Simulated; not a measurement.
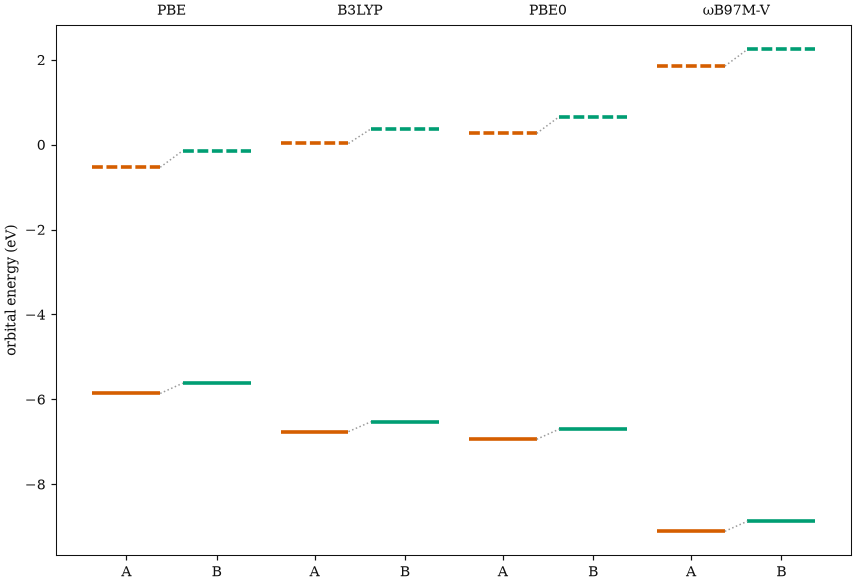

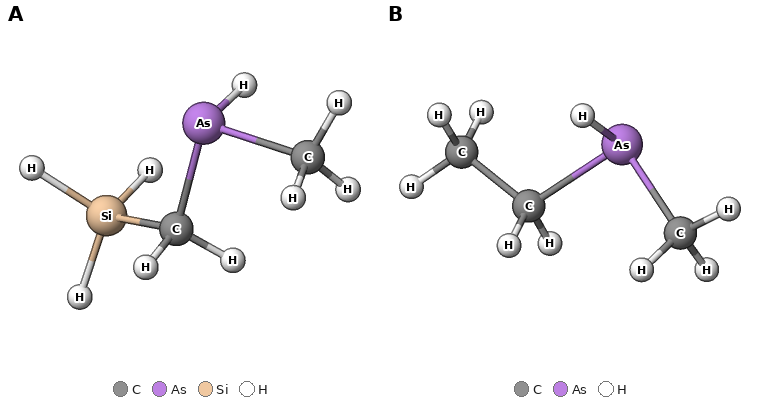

One change: A, C₂H₉AsSi (SMILES C[AsH]C[SiH3]), becomes B, C₃H₉As (SMILES CC[AsH]C). SiH₃ on C is replaced by CH₃. HOMO (solid) and LUMO (dashed) computed in def2-TZVPP at PBE0-D4/def2-TZVP geometries, both minima by their frequencies, gas phase. Empty levels above zero depend strongly on the basis.

### What does the change do to HOMO and LUMO?

PBE: the HOMO rises by 0.24 eV, the LUMO rises by 0.39 eV, and the separation goes from 5.33 to 5.48 eV. B3LYP: the HOMO rises by 0.23 eV, the LUMO rises by 0.35 eV, and the separation goes from 6.79 to 6.90 eV. PBE0: the HOMO rises by 0.24 eV, the LUMO rises by 0.39 eV, and the separation goes from 7.21 to 7.36 eV. ωB97M-V: the HOMO rises by 0.24 eV, the LUMO rises by 0.39 eV, and the separation goes from 10.96 to 11.11 eV.

### Do the functionals agree on the effect?

They agree on the direction for both levels; the HOMO shift lies between 0.23 and 0.24 eV and the LUMO shift between 0.35 and 0.39 eV, while the separations themselves differ by up to 5.6 eV between functionals.

Note: one conformer of each flexible molecule.
